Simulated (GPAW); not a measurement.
# W2NCl2 MXene monolayer: work function by functional and basis

Aim: the work function of both faces of W2NCl2 MXene monolayer, and its spread over functionals and bases.

Method: GPAW, PAW setups; layer in a repeated cell with vacuum, relaxation of atoms and in-plane cell, in the first sound run; inputs show where later runs differ, in GPAW 26.7.0.

## Step 1: The starting structure

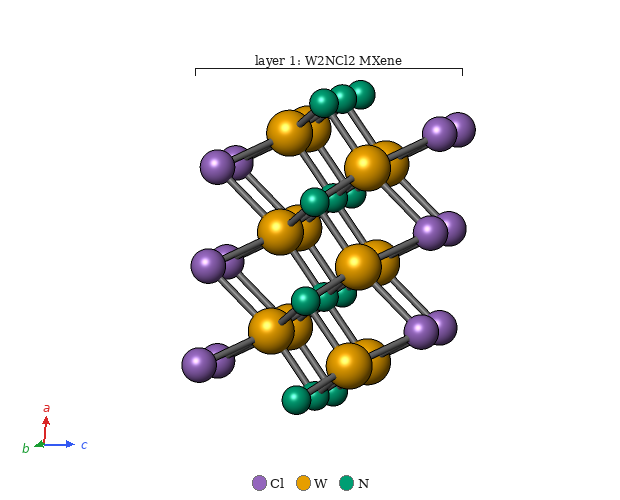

Start, viewed from the side, with the c axis across the page; chlorine purple, tungsten orange, nitrogen teal. 3×2×1 cells are drawn. Some periodic images of atoms are drawn too.

The cell holds 5 atoms: 2 Cl, 2 W and 1 N. Cell: a = 3.054 Å, b = 3.054 Å, c = 21.892 Å, α = 90.0°, β = 90.0°, γ = 120.0°. Vacuum lies along c.

## Step 2: Relaxing the atoms

The atoms are relaxed first, since the surface dipole, and with it the work function, follows the positions of the outer layers.

Contents of run.py:

```python
import json
import numpy as np
from ase import Atoms
from ase.filters import FrechetCellFilter
from ase.optimize import BFGS
from gpaw import GPAW, PW

slab = Atoms(
    ['Cl', 'W', 'N', 'W', 'Cl'],
    positions=[
        [-0.00000, 1.76317, 8.00000],
        [1.52695, 0.88159, 9.74118],
        [0.00000, 0.00000, 10.94617],
        [-0.00000, 1.76317, 12.15116],
        [1.52695, 0.88159, 13.89234]],
    cell=[[3.05391, 0.0, 0.0], [-1.52695, 2.64476, 0.0], [0.0, 0.0, 21.8923]],
    pbc=[True, True, True])

slab.calc = GPAW(mode=PW(600), xc='PBE', kpts={'size': (12, 12, 1), 'gamma': True},
                 occupations={'name': 'fermi-dirac', 'width': 0.05}, nbands='160%',
                 convergence={'density': 1e-05}, maxiter=200,
                 symmetry={'tolerance': 1e-3}, txt='slab.txt')
result = {}
# The in-plane cell is free; stress needs a cell that repeats along all three vectors
path = []
opt = BFGS(FrechetCellFilter(slab, mask=[1, 1, 0, 0, 0, 1]), maxstep=0.2)
opt.attach(lambda: path.append((slab.get_potential_energy(), slab.positions.tolist(), slab.get_forces().tolist())))
result['relaxed'] = bool(opt.run(fmax=0.02, steps=45))
result['path'] = path
result['cell'] = slab.cell.tolist()
print('in-plane lattice', slab.cell.cellpar().round(4)[[0, 1, 5]])
energy = slab.get_potential_energy()
fermi = slab.calc.get_fermi_level()
v = slab.calc.get_electrostatic_potential().mean((0, 1)) - fermi
n = slab.calc.get_pseudo_density().mean((0, 1))
L = slab.cell[2, 2]
z = np.arange(len(v)) * L / len(v)
low, high = slab.positions[:, 2].min(), slab.positions[:, 2].max()
below, above = np.interp([low - 5.8, high + 5.8], z, v)
slopes = [np.interp(x, z, np.gradient(v, z)) for x in (low - 5.8, high + 5.8)]
eps = np.array([[slab.calc.get_eigenvalues(k, s) for k in range(len(slab.calc.get_ibz_k_points()))]
                for s in range(slab.calc.get_number_of_spins())]) - fermi
top, bottom = eps[eps < 0].max(), eps[eps > 0].min()
dipole = slab.get_dipole_moment()[2]
print(f'energy {energy:.4f} eV, Fermi level {fermi:.4f} eV, dipole {dipole:.5f} e A')
print(f'potential 5.8 A off the faces, from the Fermi level: lower {below:.4f} eV, upper {above:.4f} eV')
print(f'slope of the potential there: lower {slopes[0]:.5f}, upper {slopes[1]:.5f} eV/A')
print(f'nearest levels on the mesh: {top:.4f} and {bottom:.4f} eV')
print('magnetic moment', round(slab.get_magnetic_moment(), 3))
result.update(energy=energy, fermi=fermi, dipole=dipole, below=below, above=above, slopes=slopes, edges=[top, bottom],
              z=z.tolist(), v=v.tolist(), n=n.tolist(), positions=slab.positions.tolist(),
              forces=slab.get_forces(apply_constraint=False).tolist(), moments=slab.get_magnetic_moments().tolist())
json.dump(result, open('result.json', 'w'))
```

Run with:

```console
OMP_NUM_THREADS=1 OPENBLAS_NUM_THREADS=1 python run.py
```

Output:

```text
Step          Energy          fmax
BFGS:    0      -34.315288        1.291952
BFGS:    1      -34.392187        1.185958
BFGS:    2      -34.729686        1.191069
BFGS:    3      -34.761405        1.115092
BFGS:    4      -34.956586        0.842288
BFGS:    5      -34.978526        0.489975
BFGS:    6      -34.989788        0.139965
BFGS:    7      -34.990606        0.055265
BFGS:    8      -34.989146        0.016008
in-plane lattice [  2.9301   2.9301 119.9999]
energy -34.9799 eV, Fermi level 2.9220 eV, dipole 0.00080 e A
potential 5.8 A off the faces, from the Fermi level: lower 3.9116 eV, upper 3.9087 eV
slope of the potential there: lower 0.00061, upper 0.00093 eV/A
nearest levels on the mesh: -0.0724 and 0.0066 eV
magnetic moment 0.0
```

Run time: 5.7 min. Hardware: 1 thread of AMD EPYC 9B45 (Zen 5), shared host; peak memory 0.41 GiB.

This step gave:

| Quantity | Value |
| --- | --- |
| dipole along the normal | 8.01e-4 e·Å |
| levels nearest the Fermi level on the mesh | -0.07240, 0.006587 eV from the Fermi level |

The electrostatic potential energy of an electron (without an applied field's), less the Fermi level, planar mean oscillates, so the rows of the table below give means over windows of 2.01 Å about each position, cut where the curve ends. Its maxima inside the range that stand out by 2 % of the span (Å: eV): 8.4: -4.69, 10.4: -6.84, 11.5: -6.84, 13.5: -4.69. Its minima: 7.6: -24.1, 9.5: -28.7, 10.9: -14.5, 12.3: -28.7, 14.3: -24.1.

Electrostatic potential energy of an electron (without an applied field's), less the Fermi level, planar mean against z; means over each step:

```csv
z (Å),"electrostatic potential energy of an electron (without an applied field's), less the Fermi level, planar mean (eV)"
1.00,3.91
3.01,3.91
5.02,3.87
7.03,-7.29
9.04,-15.9
11.05,-10.8
13.06,-15.6
15.07,-5.21
17.08,3.88
19.09,3.91
21.10,3.91
```

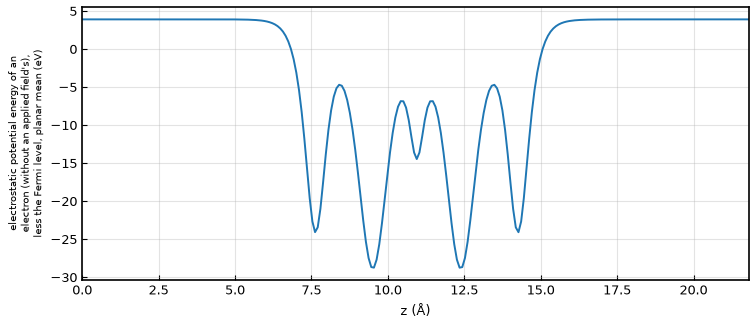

Electrostatic potential energy of an electron (without an applied field's), less the Fermi level, planar mean against z.

The pseudo valence density, planar mean oscillates, so the rows of the table below give means over windows of 1.58 Å about each position, cut where the curve ends. Its maxima inside the range that stand out by 2 % of the span (Å: e/Å³): 7.9: 0.664, 9.5: 1.78, 11.0: 0.760, 12.4: 1.78, 14.0: 0.664. Its minima: 8.6: 0.387, 10.3: 0.534, 11.6: 0.534, 13.3: 0.387.

Table of pseudo valence density, planar mean by z; means over each step:

```csv
z (Å),"pseudo valence density, planar mean (e/Å³)"
3.95,5.6e-5
5.53,0.00846
7.11,0.401
8.69,0.752
10.27,0.893
11.85,1.01
13.43,0.617
15.01,0.314
16.59,0.00395
18.17,2.9e-5
```

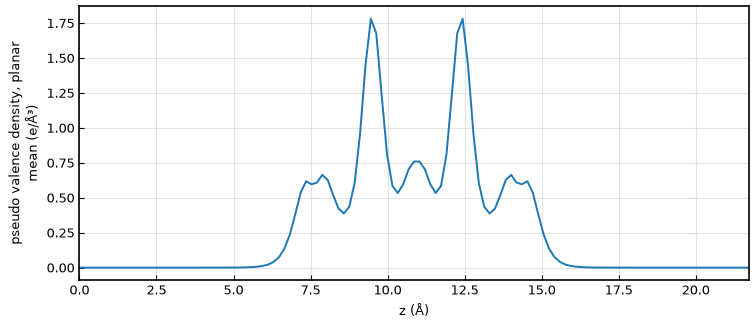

Pseudo valence density, planar mean, plotted against z.

The relaxation lowered the energy of the cell by 0.679 eV (energies extrapolated to zero smearing; the optimiser's log prints free energies). The largest force left on a free atom is 0.016 eV/Å.

## Step 3: Plane waves, PBE

The work function is the vacuum plateau of the electrostatic potential less the Fermi level; a dipole layer lets the two faces have plateaus of their own.

This step: GPAW, PAW setups; slab in vacuum (GPAW 26.7.0).

The cell differs from the one that the last finished run ended in (c 21.892 → 22.630 Å).

Edit run.py of step 2 so:

```diff
@@ -3,4 +3,2 @@
 from ase import Atoms
-from ase.filters import FrechetCellFilter
-from ase.optimize import BFGS
 from gpaw import GPAW, PW
@@ -10,23 +8,16 @@
     positions=[
-        [-0.00000, 1.76317, 8.00000],
-        [1.52695, 0.88159, 9.74118],
-        [0.00000, 0.00000, 10.94617],
-        [-0.00000, 1.76317, 12.15116],
-        [1.52695, 0.88159, 13.89234]],
-    cell=[[3.05391, 0.0, 0.0], [-1.52695, 2.64476, 0.0], [0.0, 0.0, 21.8923]],
-    pbc=[True, True, True])
+        [0.00000, 1.69170, 8.00000],
+        [1.46506, 0.84586, 9.87600],
+        [-0.00000, -0.00000, 11.31508],
+        [0.00000, 1.69170, 12.75415],
+        [1.46506, 0.84586, 14.63015]],
+    cell=[[2.93013, 0.0, 0.0], [-1.46506, 2.53756, 0.0], [0.0, 0.0, 22.6302]],
+    pbc=[True, True, False])
 
-slab.calc = GPAW(mode=PW(600), xc='PBE', kpts={'size': (12, 12, 1), 'gamma': True},
+slab.calc = GPAW(mode=PW(500), xc='PBE', kpts={'size': (12, 12, 1), 'gamma': True},
                  occupations={'name': 'fermi-dirac', 'width': 0.05}, nbands='160%',
                  convergence={'density': 1e-05}, maxiter=200,
+                 poissonsolver={'dipolelayer': 'xy'},
                  symmetry={'tolerance': 1e-3}, txt='slab.txt')
 result = {}
-# The in-plane cell is free; stress needs a cell that repeats along all three vectors
-path = []
-opt = BFGS(FrechetCellFilter(slab, mask=[1, 1, 0, 0, 0, 1]), maxstep=0.2)
-opt.attach(lambda: path.append((slab.get_potential_energy(), slab.positions.tolist(), slab.get_forces().tolist())))
-result['relaxed'] = bool(opt.run(fmax=0.02, steps=45))
-result['path'] = path
-result['cell'] = slab.cell.tolist()
-print('in-plane lattice', slab.cell.cellpar().round(4)[[0, 1, 5]])
 energy = slab.get_potential_energy()
```

Output:

```text
energy -34.5311 eV, Fermi level 2.6999 eV, dipole -0.00072 e A
potential 5.8 A off the faces, from the Fermi level: lower 3.9027 eV, upper 3.9233 eV
slope of the potential there: lower -0.00051, upper 0.00051 eV/A
nearest levels on the mesh: -0.0729 and 0.0066 eV
magnetic moment 0.0
```

Run time: 24 s. Hardware: 1 thread; peak memory 0.25 GiB.

This step gave:

| Quantity | Value |
| --- | --- |
| dipole along the normal | -7.22e-4 e·Å |
| levels nearest the Fermi level on the mesh | -0.07292, 0.006551 eV from the Fermi level |
| upper work function | 3.923 eV |
| lower work function | 3.903 eV |

The electrostatic potential energy of an electron (without an applied field's), less the Fermi level, planar mean oscillates, so the rows of the table below give means over windows of 2.07 Å about each position, cut where the curve ends. Its maxima inside the range that stand out by 2 % of the span (Å: eV): 8.8: -4.71, 10.8: -6.79, 11.8: -6.78, 13.9: -4.70. Its minima: 8.0: -24.1, 9.9: -28.8, 11.3: -14.5, 12.7: -28.8, 14.6: -24.1.

Electrostatic potential energy of an electron (without an applied field's), less the Fermi level, planar mean against z; means over each step:

```csv
z (Å),"electrostatic potential energy of an electron (without an applied field's), less the Fermi level, planar mean (eV)"
1.03,3.90
3.10,3.90
5.17,3.88
7.24,-5.90
9.31,-15.8
11.38,-10.9
13.45,-15.8
15.52,-4.33
17.59,3.91
19.66,3.92
21.73,3.92
```

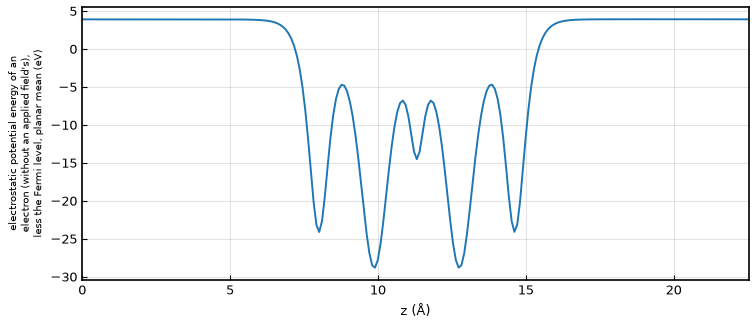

Electrostatic potential energy of an electron (without an applied field's), less the Fermi level, planar mean, plotted against z.

The pseudo valence density, planar mean oscillates, so the rows of the table below give means over windows of 1.51 Å about each position, cut where the curve ends. Its maxima inside the range that stand out by 2 % of the span (Å: e/Å³): 8.3: 0.665, 9.8: 1.76, 11.3: 0.761, 12.8: 1.76, 14.3: 0.665. Its minima: 8.9: 0.396, 10.7: 0.542, 11.9: 0.542, 13.8: 0.396.

Pseudo valence density, planar mean against z; means over each step:

```csv
z (Å),"pseudo valence density, planar mean (e/Å³)"
3.78,1.1e-5
5.29,0.00102
6.80,0.138
8.31,0.553
9.82,1.08
11.33,0.645
12.84,1.08
14.35,0.554
15.86,0.132
17.37,9.6e-4
18.88,1.1e-5
```

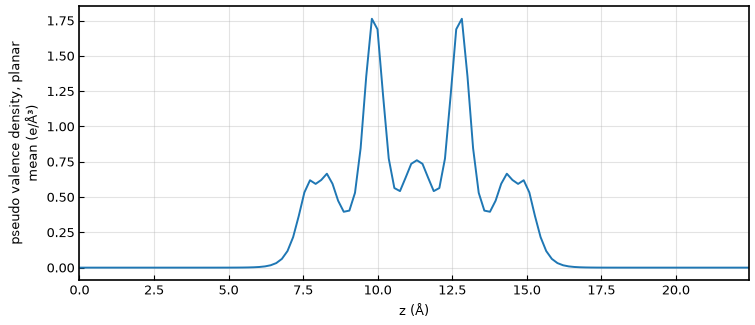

Pseudo valence density, planar mean against z.

The potential is flat to 5.1e-4 eV/Å where it is read, so the vacuum is wide enough.

## Step 4: Self-consistent run: xc = "revPBE"

The same geometry under revPBE, to see how far the functional moves the levels against the vacuum.

Edit run.py of step 3 so:

```diff
@@ -16,3 +16,3 @@
 
-slab.calc = GPAW(mode=PW(500), xc='PBE', kpts={'size': (12, 12, 1), 'gamma': True},
+slab.calc = GPAW(mode=PW(500), xc='revPBE', kpts={'size': (12, 12, 1), 'gamma': True},
                  occupations={'name': 'fermi-dirac', 'width': 0.05}, nbands='160%',
```

Output:

```text
energy -32.5872 eV, Fermi level 2.7968 eV, dipole -0.00072 e A
potential 5.8 A off the faces, from the Fermi level: lower 3.7869 eV, upper 3.8074 eV
slope of the potential there: lower -0.00051, upper 0.00051 eV/A
nearest levels on the mesh: -0.0746 and 0.0078 eV
magnetic moment 0.0
```

Wall time 24 s (1 thread); peak memory 0.25 GiB.

This step gave:

| Property | Result |
| --- | --- |
| dipole along the normal | -7.21e-4 e·Å |
| levels nearest the Fermi level on the mesh | -0.07464, 0.007754 eV from the Fermi level |
| upper work function | 3.807 eV |
| lower work function | 3.787 eV |

The electrostatic potential energy of an electron (without an applied field's), less the Fermi level, planar mean oscillates, so the rows of the table below give means over windows of 2.07 Å about each position, cut where the curve ends. Its maxima inside the range that stand out by 2 % of the span (Å: eV): 8.8: -4.78, 10.8: -6.86, 11.8: -6.86, 13.9: -4.76. Its minima: 8.0: -24.2, 9.9: -28.9, 11.3: -14.6, 12.7: -28.9, 14.6: -24.1.

Electrostatic potential energy of an electron (without an applied field's), less the Fermi level, planar mean against z; means over each step:

```csv
z (Å),"electrostatic potential energy of an electron (without an applied field's), less the Fermi level, planar mean (eV)"
1.03,3.79
3.10,3.79
5.17,3.76
7.24,-5.98
9.31,-15.9
11.38,-11.0
13.45,-15.8
15.52,-4.41
17.59,3.79
19.66,3.81
21.73,3.81
```

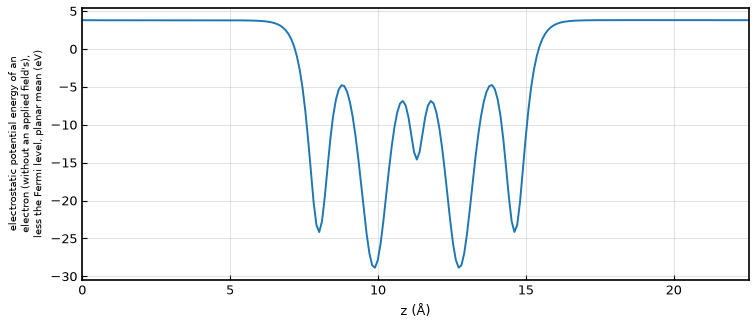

Electrostatic potential energy of an electron (without an applied field's), less the Fermi level, planar mean, plotted against z.

The pseudo valence density, planar mean oscillates, so the rows of the table below give means over windows of 1.51 Å about each position, cut where the curve ends. Its maxima inside the range that stand out by 2 % of the span (Å: e/Å³): 8.3: 0.666, 9.8: 1.76, 11.3: 0.760, 12.8: 1.76, 14.3: 0.666. Its minima: 8.9: 0.396, 10.7: 0.542, 11.9: 0.542, 13.8: 0.396.

Table of pseudo valence density, planar mean by z; means over each step:

```csv
z (Å),"pseudo valence density, planar mean (e/Å³)"
3.78,1.2e-5
5.29,1.0e-3
6.80,0.138
8.31,0.553
9.82,1.08
11.33,0.645
12.84,1.08
14.35,0.554
15.86,0.132
17.37,9.4e-4
18.88,1.1e-5
```

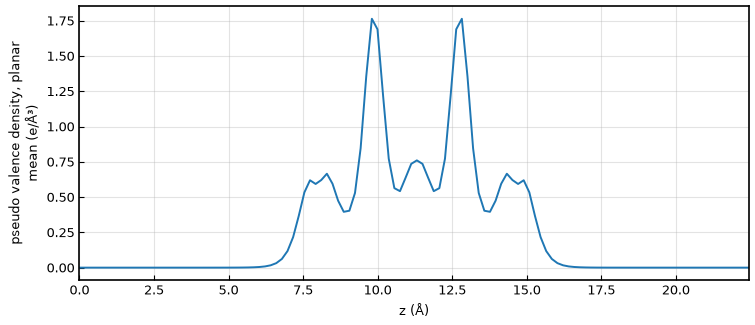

Pseudo valence density, planar mean against z.

Force by atom:

```csv
atom,x (eV/Å),y (eV/Å),z (eV/Å),size
Cl1,0.000,0.000,-0.149,0.149
W2,0.000,0.000,-0.073,0.073
N3,0.000,0.000,0.000,0.000
W4,0.000,0.000,0.073,0.073
Cl5,0.000,0.000,0.149,0.149
```

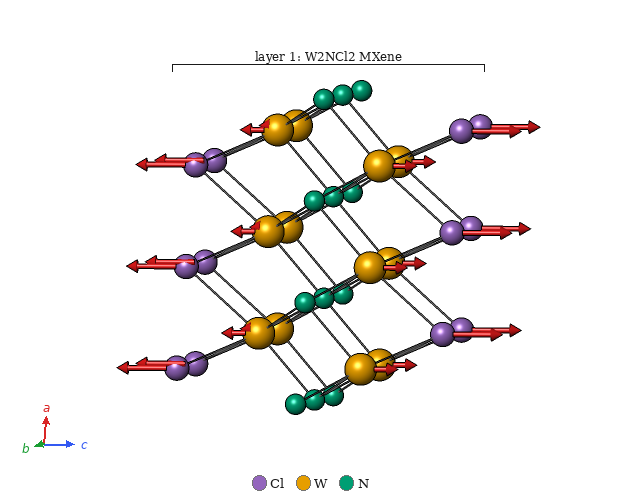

Force as arrows, the longest 0.149 eV/Å. 3×2×1 cells are drawn. Some periodic images of atoms are drawn too.

The upper face's work function is 3.807 eV, against 3.923 eV in the first plane-wave PBE run at this geometry.

## Step 5: Self-consistent run: xc = "LDA"

The same geometry under LDA, to see how far the functional moves the levels against the vacuum.

Edit run.py of step 4 so:

```diff
@@ -16,3 +16,3 @@
 
-slab.calc = GPAW(mode=PW(500), xc='revPBE', kpts={'size': (12, 12, 1), 'gamma': True},
+slab.calc = GPAW(mode=PW(500), xc='LDA', kpts={'size': (12, 12, 1), 'gamma': True},
                  occupations={'name': 'fermi-dirac', 'width': 0.05}, nbands='160%',
```

Output:

```text
energy -39.5125 eV, Fermi level 2.4058 eV, dipole -0.00072 e A
potential 5.8 A off the faces, from the Fermi level: lower 4.1897 eV, upper 4.2103 eV
slope of the potential there: lower -0.00052, upper 0.00052 eV/A
nearest levels on the mesh: -0.0687 and 0.0059 eV
magnetic moment 0.0
```

The job ended after 23 s (1 thread; peak memory 0.25 GiB).

Numbers from this step:

```
dipole along the normal                    : -7.22e-4 e·Å
levels nearest the Fermi level on the mesh : -0.06869, 0.005872 eV from the Fermi level
upper work function                        : 4.210 eV
lower work function                        : 4.190 eV
```

The electrostatic potential energy of an electron (without an applied field's), less the Fermi level, planar mean oscillates, so the rows of the table below give means over windows of 2.07 Å about each position, cut where the curve ends. Its maxima inside the range that stand out by 2 % of the span (Å: eV): 8.8: -4.40, 10.8: -6.45, 11.8: -6.45, 13.9: -4.38. Its minima: 8.0: -23.9, 9.9: -28.4, 11.3: -14.2, 12.7: -28.4, 14.6: -23.9.

Table of electrostatic potential energy of an electron (without an applied field's), less the Fermi level, planar mean by z; means over each step:

```csv
z (Å),"electrostatic potential energy of an electron (without an applied field's), less the Fermi level, planar mean (eV)"
1.03,4.19
3.10,4.19
5.17,4.17
7.24,-5.65
9.31,-15.4
11.38,-10.6
13.45,-15.4
15.52,-4.09
17.59,4.19
19.66,4.21
21.73,4.21
```

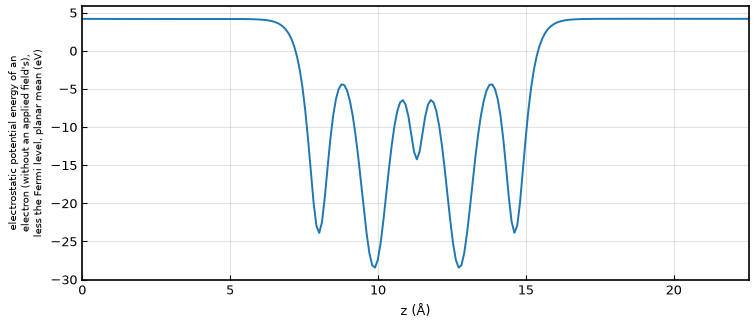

Electrostatic potential energy of an electron (without an applied field's), less the Fermi level, planar mean against z.

The upper face's work function is 4.210 eV, against 3.923 eV in the first plane-wave PBE run at this geometry.

## Step 6: Self-consistent run: xc = "vdW-DF2"

The same geometry under vdW-DF2, to see how far the functional moves the levels against the vacuum (the van der Waals functionals take revPBE setups).

Edit run.py of step 5 so:

```diff
@@ -16,3 +16,3 @@
 
-slab.calc = GPAW(mode=PW(500), xc='LDA', kpts={'size': (12, 12, 1), 'gamma': True},
+slab.calc = GPAW(mode=PW(500), xc='vdW-DF2', kpts={'size': (12, 12, 1), 'gamma': True},
                  occupations={'name': 'fermi-dirac', 'width': 0.05}, nbands='160%',
```

Output:

```text
energy -399.1027 eV, Fermi level 2.4362 eV, dipole -0.00072 e A
potential 5.8 A off the faces, from the Fermi level: lower 4.3886 eV, upper 4.4092 eV
slope of the potential there: lower -0.00313, upper 0.00313 eV/A
nearest levels on the mesh: -0.0660 and 0.0103 eV
magnetic moment 0.0
```

It took 1.8 min on 1 thread; peak memory 0.41 GiB.

Numbers from this step:

| Item | Value |
| --- | --- |
| dipole along the normal | -7.20e-4 e·Å |
| levels nearest the Fermi level on the mesh | -0.06595, 0.01031 eV from the Fermi level |
| upper work function | 4.409 eV |
| lower work function | 4.389 eV |

The upper face's work function is 4.409 eV, against 3.923 eV in the first plane-wave PBE run at this geometry.

(Part 1 of 2 ends here.)

[Logs are printed without paths, hosts, clocks, repeated set-up lines and the standing remarks that a program may print on its own settings, such as how far it seeks lower states.]

[Hosts, paths, dates, database ids (printed as entryN), source tags and the programs' standing remarks are cut or masked in the printed files.]
